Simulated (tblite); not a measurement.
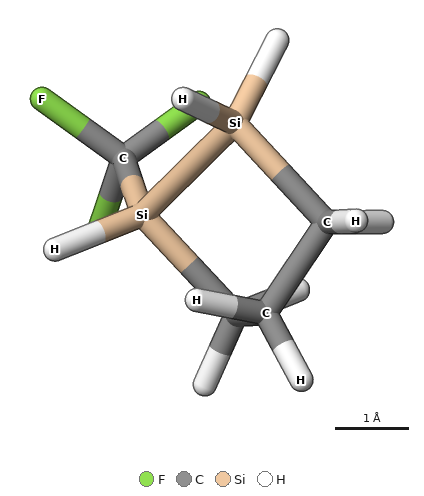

The structure as given in the input (stick view, seen at a tilt). Bond lengths as drawn: C–C 1.53 Å, C–F 1.37 to 1.39 Å, C–H 1.09 to 1.12 Å, C–Si 1.85 to 1.89 Å, H–Si 1.45 to 1.46 Å and Si–Si 2.26 Å.

# Geometry relaxation, with input and output: C4H9F3Si2 (part 1 of 4)

C4H9F3Si2, computed with GFN2-xTB geometry optimisation, gas phase (tblite 0.8.0).

It belongs to a series of runs on one base structure; here: constitutional isomer.

**The input**
```
{"job": {"kind": "relax", "xc": "GFN2-xTB", "basis": "xTB"}, "charge": 0, "multiplicity": 1}
F     -3.201200     1.177000     0.876100
C     -2.495900     0.546800    -0.138900
F     -3.272500    -0.535100    -0.520600
F     -2.339800     1.428900    -1.173900
Si    -0.931700    -0.105600     0.594500
C     -0.009900    -1.269300    -0.574000
C      1.395400    -1.111400     0.009400
C      1.908000     0.267600    -0.397700
Si     0.753200     1.403900     0.557700
H     -1.066900    -0.731200     1.900900
H     -0.385000    -2.298300    -0.518000
H     -0.011100    -0.829500    -1.577100
H      2.067000    -1.923900    -0.264900
H      1.246500    -1.048600     1.116600
H      1.737000     0.350500    -1.484900
H      2.948900     0.406100    -0.091500
H      0.404600     2.589800    -0.220700
H      1.244700     1.688500     1.895400
```

The first line tells a small driver script what to run in tblite; the rest is the geometry in Å.

Run on 1 CPU thread, shared host.

Run as:
```bash
OMP_NUM_THREADS=1 python <driver script> task.json out
```

**Log**
```
step      E/eV     max force
  0    -837.15993    1.921
  1    -837.34509    0.975
  2    -837.48226    1.033
  3    -837.60478    0.961
  4    -837.68231    0.585
  5    -837.72381    0.625
  6    -837.76858    0.703
  7    -837.80296    0.428
  8    -837.83597    0.432
  9    -837.86905    0.465
 10    -837.90203    0.654
 11    -837.92928    0.482
 12    -837.94642    0.243
 13    -837.95579    0.210
 14    -837.96323    0.264
 15    -837.97148    0.224
 16    -837.98035    0.202
 17    -837.98856    0.193
 18    -837.99563    0.260
 19    -838.00176    0.233
 20    -838.00675    0.172
 21    -838.01070    0.150
 22    -838.01386    0.132
 23    -838.01653    0.137
 24    -838.01903    0.121
 25    -838.02127    0.116
 26    -838.02306    0.099
 27    -838.02441    0.084
 28    -838.02544    0.067
 29    -838.02635    0.072
 30    -838.02732    0.090
 31    -838.02832    0.084
 32    -838.02919    0.062
 33    -838.02986    0.068
 34    -838.03046    0.061
 35    -838.03119    0.088
 36    -838.03199    0.091
 37    -838.03264    0.049
 38    -838.03306    0.045
 39    -838.03341    0.054
 40    -838.03381    0.077
 41    -838.03426    0.068
 42    -838.03464    0.041
 43    -838.03494    0.038
 44    -838.03523    0.045
 45    -838.03557    0.060
 46    -838.03595    0.052
 47    -838.03632    0.043
 48    -838.03666    0.036
 49    -838.03700    0.047
 50    -838.03735    0.054
 51    -838.03767    0.055
 52    -838.03800    0.049
 53    -838.03839    0.068
 54    -838.03886    0.082
 55    -838.03932    0.076
 56    -838.03968    0.051
 57    -838.03995    0.037
 58    -838.04018    0.035
 59    -838.04041    0.043
 60    -838.04066    0.048
 61    -838.04089    0.039
 62    -838.04109    0.027
 63    -838.04122    0.024
 64    -838.04130    0.019
 65    -838.04137    0.024
 66    -838.04147    0.033
 67    -838.04163    0.035
 68    -838.04184    0.040
 69    -838.04209    0.035
 70    -838.04229    0.030
 71    -838.04246    0.030
 72    -838.04263    0.035
 73    -838.04286    0.042
 74    -838.04318    0.043
 75    -838.04357    0.048
 76    -838.04397    0.042
 77    -838.04435    0.046
 78    -838.04468    0.053
 79    -838.04495    0.046
 80    -838.04514    0.030
 81    -838.04529    0.029
 82    -838.04543    0.035
 83    -838.04562    0.040
 84    -838.04585    0.044
 85    -838.04604    0.024
 86    -838.04613    0.019
 87    -838.04618    0.020
 88    -838.04623    0.018
 89    -838.04628    0.016
 90    -838.04633    0.017
 91    -838.04638    0.014
 92    -838.04642    0.012
 93    -838.04644    0.012
 94    -838.04646    0.011
 95    -838.04648    0.013
 96    -838.04651    0.015
 97    -838.04654    0.012
 98    -838.04656    0.008
```

**Trajectory as extended XYZ (Å, eV, eV/Å), 45 of the 99 frames kept, from step=0 to step=98**
```
18
Properties=species:S:1:pos:R:3:forces:R:3 step=0 energy=-837.15993
F    -3.2012    1.1770    0.8761    0.2700  -0.2960  -1.2760
C    -2.4959    0.5468   -0.1389   -1.9150   0.1330   0.0760
F    -3.2725   -0.5351   -0.5206    0.2200   1.3950  -0.1520
F    -2.3398    1.4289   -1.1739   -0.6190  -0.9350   0.8850
Si   -0.9317   -0.1056    0.5945    1.3490  -0.3590   0.5960
C    -0.0099   -1.2693   -0.5740   -0.1220   0.0400   0.3900
C     1.3954   -1.1114    0.0094   -0.2190   0.0330   0.6670
C     1.9080    0.2676   -0.3977    0.0220  -0.3640  -0.1630
Si    0.7532    1.4039    0.5577   -0.2530   1.2970  -0.0570
H    -1.0669   -0.7312    1.9009   -0.5740  -0.1970   0.0780
H    -0.3850   -2.2983   -0.5180    0.2780   0.2540  -0.4460
H    -0.0111   -0.8295   -1.5771   -0.1880  -0.7150  -0.0810
H     2.0670   -1.9239   -0.2649   -0.0060   0.0320   0.0420
H     1.2465   -1.0486    1.1166    0.7510  -0.8410  -0.5970
H     1.7370    0.3505   -1.4849    0.7090   0.2270   0.4070
H     2.9489    0.4061   -0.0915   -0.1280  -0.0920  -0.5240
H     0.4046    2.5898   -0.2207    0.2000   0.2470   0.0570
H     1.2447    1.6885    1.8954    0.2250   0.1410   0.0960
18
Properties=species:S:1:pos:R:3:forces:R:3 step=2 energy=-837.48226
F    -3.2030    1.1742    0.8361   -0.7040   0.4500   0.1830
C    -2.5360    0.5399   -0.1249    0.8830  -0.4000   0.3560
F    -3.2763   -0.4897   -0.5326   -0.7370  -0.0720  -0.4590
F    -2.3659    1.3995   -1.1482   -0.2990  -0.0690  -0.0640
Si   -0.8967   -0.1098    0.6126   -0.1970   0.3320   0.1780
C    -0.0119   -1.2679   -0.5614    0.0950   0.0030   0.0490
C     1.3916   -1.1137    0.0234    0.1260  -0.1000  -0.3680
C     1.9049    0.2580   -0.3958   -0.1670   0.1760   0.3390
Si    0.7487    1.4496    0.5554    0.2160   0.1830   0.0350
H    -1.0914   -0.7410    1.9066   -0.4550  -0.2070   0.1330
H    -0.3743   -2.2907   -0.5360    0.1090  -0.0880  -0.2200
H    -0.0188   -0.8599   -1.5786   -0.1080  -0.4910   0.0250
H     2.0652   -1.9212   -0.2629    0.0100  -0.0110  -0.0630
H     1.2772   -1.0834    1.1016    0.4810  -0.5890   0.2870
H     1.7660    0.3593   -1.4722    0.4190   0.1140   0.0330
H     2.9452    0.4019   -0.1128    0.0520  -0.0870  -0.2680
H     0.4119    2.6058   -0.2213    0.0690   0.6650  -0.2160
H     1.2546    1.6953    1.8992    0.2050   0.1910   0.0420
18
Properties=species:S:1:pos:R:3:forces:R:3 step=4 energy=-837.68231
F    -3.2447    1.1958    0.8113   -0.3460   0.0970   0.4270
C    -2.5353    0.5152   -0.0962   -0.1320   0.0840  -0.1620
F    -3.3222   -0.4543   -0.5681   -0.3710  -0.4510   0.0280
F    -2.4024    1.3690   -1.1287    0.3520   0.2240  -0.2550
Si   -0.8753   -0.0959    0.6429   -0.4680   0.1710   0.0840
C    -0.0096   -1.2673   -0.5465   -0.0160  -0.0760   0.0010
C     1.3961   -1.1205    0.0187    0.2040  -0.0160  -0.0890
C     1.8953    0.2616   -0.3771    0.1340   0.2790   0.0520
Si    0.7575    1.5010    0.5553    0.1760  -0.2280  -0.0330
H    -1.1424   -0.7621    1.9182   -0.2900  -0.0880  -0.0240
H    -0.3585   -2.2908   -0.5636   -0.0300  -0.2570   0.1540
H    -0.0320   -0.9158   -1.5795   -0.0080  -0.0380  -0.0130
H     2.0667   -1.9215   -0.2688    0.1740  -0.1110  -0.3890
H     1.3348   -1.1517    1.1041    0.1820  -0.2660   0.2220
H     1.8164    0.3744   -1.4580   -0.0130   0.0440  -0.0460
H     2.9463    0.3928   -0.1460    0.1820  -0.0320   0.1610
H     0.4237    2.6619   -0.2348    0.1130   0.4320  -0.0870
H     1.2769    1.7146    1.9050    0.1590   0.2340  -0.0300
18
Properties=species:S:1:pos:R:3:forces:R:3 step=7 energy=-837.80296
F    -3.2999    1.2074    0.8230    0.0590  -0.2460  -0.3010
C    -2.5775    0.5132   -0.0974   -0.4190   0.0810  -0.0340
F    -3.3816   -0.4632   -0.5783    0.1070   0.2340   0.2350
F    -2.3896    1.3656   -1.1332    0.0060  -0.0750   0.1400
Si   -0.9040   -0.0764    0.6649    0.0430  -0.1760  -0.2100
C    -0.0102   -1.2759   -0.5296    0.0320  -0.0310   0.1470
C     1.4191   -1.1280    0.0147   -0.0100  -0.0560   0.0630
C     1.9099    0.2794   -0.3645    0.1610  -0.2870  -0.0610
Si    0.7732    1.5230    0.5482   -0.1750   0.0860  -0.0630
H    -1.2121   -0.7846    1.9204   -0.1950   0.0520  -0.1520
H    -0.3493   -2.3140   -0.5578    0.0390   0.0780   0.3380
H    -0.0413   -0.9546   -1.5776    0.0250   0.0950   0.1840
H     2.0854   -1.9270   -0.3219   -0.0070   0.1870  -0.3310
H     1.3945   -1.2252    1.1149    0.0730   0.0090  -0.3170
H     1.8457    0.3904   -1.4504   -0.1060   0.0140   0.0600
H     2.9686    0.3855   -0.1450    0.0890   0.0580   0.2450
H     0.4508    2.7346   -0.2431    0.2360  -0.2020   0.2540
H     1.3097    1.7563    1.9013    0.0420   0.1770  -0.1960
18
Properties=species:S:1:pos:R:3:forces:R:3 step=9 energy=-837.86905
F    -3.3376    1.1999    0.8182   -0.0820   0.0310  -0.2440
C    -2.6224    0.5169   -0.1016    0.4000  -0.1520   0.1820
F    -3.4180   -0.4631   -0.5668   -0.0310   0.1990  -0.0490
F    -2.3763    1.3648   -1.1325   -0.3270  -0.0950   0.1170
Si   -0.9301   -0.0744    0.6600    0.2090  -0.1340  -0.1140
C    -0.0068   -1.2845   -0.5093    0.0820   0.0300   0.0700
C     1.4362   -1.1374    0.0100   -0.0390  -0.0220  -0.1890
C     1.9318    0.2740   -0.3584   -0.1030  -0.0830   0.1070
Si    0.7730    1.5321    0.5391   -0.0770  -0.1380   0.0250
H    -1.2727   -0.7940    1.9078   -0.1210   0.1230  -0.2000
H    -0.3420   -2.3260   -0.5218    0.0540   0.1510   0.3000
H    -0.0443   -0.9684   -1.5604    0.0110   0.0380   0.2060
H     2.0981   -1.9166   -0.3870   -0.1020   0.1830  -0.1730
H     1.4368   -1.2695    1.1022    0.0780   0.0500  -0.2290
H     1.8527    0.4004   -1.4430    0.0300  -0.0510   0.1090
H     2.9914    0.3854   -0.1203   -0.1210   0.0250   0.1140
H     0.4875    2.7677   -0.2291    0.1840  -0.2570   0.1950
H     1.3341    1.7991    1.8812   -0.0440   0.1020  -0.2280
18
Properties=species:S:1:pos:R:3:forces:R:3 step=11 energy=-837.92928
F    -3.3763    1.1944    0.7972   -0.0460   0.2390   0.1080
C    -2.6426    0.5119   -0.0957    0.4570  -0.1300   0.0800
F    -3.4519   -0.4499   -0.5587   -0.0390  -0.1200  -0.2290
F    -2.3860    1.3572   -1.1234   -0.2720   0.0040  -0.0650
Si   -0.9389   -0.0819    0.6492    0.0730   0.1030   0.1420
C     0.0015   -1.2907   -0.4852    0.0490   0.0280  -0.0450
C     1.4502   -1.1466   -0.0060    0.0560   0.0600  -0.1910
C     1.9454    0.2646   -0.3464   -0.2100   0.2320   0.1200
Si    0.7673    1.5293    0.5328    0.0760  -0.3130   0.1220
H    -1.3381   -0.7935    1.8812   -0.0410   0.0910  -0.1000
H    -0.3317   -2.3274   -0.4652    0.0100   0.0100   0.1750
H    -0.0467   -0.9779   -1.5310   -0.0440  -0.0240  -0.0160
H     2.1033   -1.8947   -0.4622   -0.0640   0.0010  -0.1040
H     1.4823   -1.3077    1.0734    0.1050  -0.0220   0.0160
H     1.8614    0.4060   -1.4278    0.1410  -0.0500   0.0570
H     3.0028    0.3871   -0.0880   -0.2520  -0.0210   0.0140
H     0.5356    2.7793   -0.2019    0.0590  -0.1100  -0.0140
H     1.3537    1.8467    1.8463   -0.0580   0.0240  -0.0700
18
Properties=species:S:1:pos:R:3:forces:R:3 step=13 energy=-837.95579
F    -3.3897    1.2011    0.7888    0.1630   0.0480   0.1180
C    -2.6381    0.5055   -0.0905   -0.1200   0.0720  -0.0960
F    -3.4626   -0.4460   -0.5652    0.1500  -0.1310  -0.0660
F    -2.4059    1.3517   -1.1205   -0.0650   0.0310  -0.1110
Si   -0.9350   -0.0816    0.6519   -0.0480   0.1240   0.1030
C     0.0071   -1.2917   -0.4758   -0.0330   0.0190  -0.0140
C     1.4581   -1.1472   -0.0194    0.0340   0.0240   0.0060
C     1.9410    0.2691   -0.3372   -0.0630   0.0610  -0.0350
Si    0.7662    1.5155    0.5367    0.0120  -0.0220   0.0980
H    -1.3687   -0.7880    1.8643   -0.0290   0.0130   0.0570
H    -0.3262   -2.3261   -0.4300   -0.0030  -0.0340   0.0870
H    -0.0506   -0.9832   -1.5196   -0.0790  -0.0630  -0.1120
H     2.1017   -1.8841   -0.5014   -0.0020  -0.0360  -0.1030
H     1.5083   -1.3250    1.0575    0.1060  -0.0520   0.0090
H     1.8729    0.4064   -1.4177    0.1040   0.0320  -0.0340
H     2.9933    0.3874   -0.0722   -0.1240   0.0220   0.0520
H     0.5605    2.7740   -0.1892    0.0030  -0.1020  -0.0730
H     1.3589    1.8684    1.8279   -0.0050  -0.0030   0.1130
18
Properties=species:S:1:pos:R:3:forces:R:3 step=16 energy=-837.98035
F    -3.3766    1.2110    0.7974    0.0800  -0.1570  -0.0980
C    -2.6428    0.5102   -0.1001   -0.0080   0.0670  -0.0760
F    -3.4483   -0.4609   -0.5774    0.1050   0.0690   0.1450
F    -2.4341    1.3536   -1.1361   -0.0290   0.0400  -0.0570
Si   -0.9402   -0.0667    0.6637   -0.0340  -0.1070  -0.1140
C     0.0056   -1.2891   -0.4688   -0.0700  -0.0010   0.0720
C     1.4663   -1.1470   -0.0327   -0.0920  -0.0680  -0.0070
C     1.9296    0.2770   -0.3353    0.0970  -0.1470  -0.0540
Si    0.7657    1.5041    0.5549   -0.0370   0.1920   0.0190
H    -1.3977   -0.7806    1.8604   -0.0290   0.0090   0.0930
H    -0.3222   -2.3266   -0.3874   -0.0130   0.0740  -0.0020
H    -0.0662   -0.9984   -1.5225   -0.0710  -0.1220   0.0900
H     2.0981   -1.8777   -0.5478   -0.0430   0.0700  -0.0160
H     1.5448   -1.3451    1.0431    0.0450  -0.0310  -0.1260
H     1.8965    0.4128   -1.4161   -0.0060   0.0990  -0.0510
H     2.9701    0.3931   -0.0489    0.1190   0.0730   0.0910
H     0.5804    2.7515   -0.1905   -0.0380  -0.0340  -0.0860
H     1.3621    1.8849    1.8325    0.0240  -0.0260   0.1780
18
Properties=species:S:1:pos:R:3:forces:R:3 step=18 energy=-837.99563
F    -3.3646    1.2083    0.7988   -0.0740  -0.0820  -0.0940
C    -2.6452    0.5181   -0.1131    0.2590  -0.0250  -0.0110
F    -3.4333   -0.4695   -0.5763   -0.0390   0.0480   0.1040
F    -2.4565    1.3591   -1.1536   -0.0380   0.0530  -0.0360
Si   -0.9490   -0.0617    0.6654    0.0460  -0.0930  -0.0370
C    -0.0002   -1.2880   -0.4580   -0.0050  -0.0440   0.0410
C     1.4677   -1.1514   -0.0448   -0.0250   0.0270  -0.0820
C     1.9287    0.2751   -0.3363    0.0670   0.0550   0.0670
Si    0.7645    1.5072    0.5699    0.0570  -0.0250  -0.0090
H    -1.4245   -0.7746    1.8636    0.0000   0.0670  -0.0040
H    -0.3205   -2.3235   -0.3541   -0.0690  -0.0030  -0.0160
H    -0.0838   -1.0200   -1.5176   -0.0640  -0.0930   0.1290
H     2.0928   -1.8682   -0.5872   -0.0710   0.0360  -0.0030
H     1.5776   -1.3653    1.0240   -0.0240  -0.0270  -0.0970
H     1.9144    0.4255   -1.4179   -0.0330   0.0750   0.0560
H     2.9622    0.4022   -0.0239    0.0990   0.0100   0.0240
H     0.5937    2.7359   -0.1988   -0.0620   0.0780  -0.1040
H     1.3672    1.8971    1.8483   -0.0240  -0.0580   0.0720
18
Properties=species:S:1:pos:R:3:forces:R:3 step=20 energy=-838.00675
F    -3.3610    1.1998    0.7915   -0.0500   0.0270  -0.0040
C    -2.6355    0.5230   -0.1238    0.1020  -0.0250  -0.0020
F    -3.4253   -0.4709   -0.5681   -0.0280  -0.0470  -0.0020
F    -2.4749    1.3652   -1.1673    0.0240   0.0130  -0.0090
Si   -0.9508   -0.0641    0.6652    0.0880   0.0610   0.0830
C    -0.0046   -1.2909   -0.4461    0.0420  -0.0680  -0.0050
C     1.4679   -1.1525   -0.0578    0.0710   0.0800  -0.0430
C     1.9337    0.2768   -0.3325    0.0080   0.1450   0.0930
Si    0.7669    1.5107    0.5795    0.0720  -0.0680  -0.0260
H    -1.4466   -0.7659    1.8652    0.0200   0.0850  -0.0520
H    -0.3237   -2.3225   -0.3301   -0.0730  -0.1090   0.0210
H    -0.1017   -1.0432   -1.5055   -0.0680  -0.0180   0.0060
H     2.0846   -1.8587   -0.6188   -0.0370  -0.0210  -0.0580
H     1.6018   -1.3844    1.0023   -0.0560  -0.0200  -0.0110
H     1.9261    0.4409   -1.4140   -0.0180   0.0590   0.1210
H     2.9640    0.4091   -0.0041    0.0340  -0.0550  -0.0370
H     0.6004    2.7307   -0.2111   -0.0550   0.0360  -0.0350
H     1.3700    1.9032    1.8639   -0.0730  -0.0760  -0.0380
```

Time and hardware: the GFN2-xTB geometry optimisation behind this (18 atoms in its input) needed 1.9 s (wall time) on one thread of Intel Xeon at 2.5 GHz, with a peak memory of 0.18 GiB. The machine was shared with other jobs.
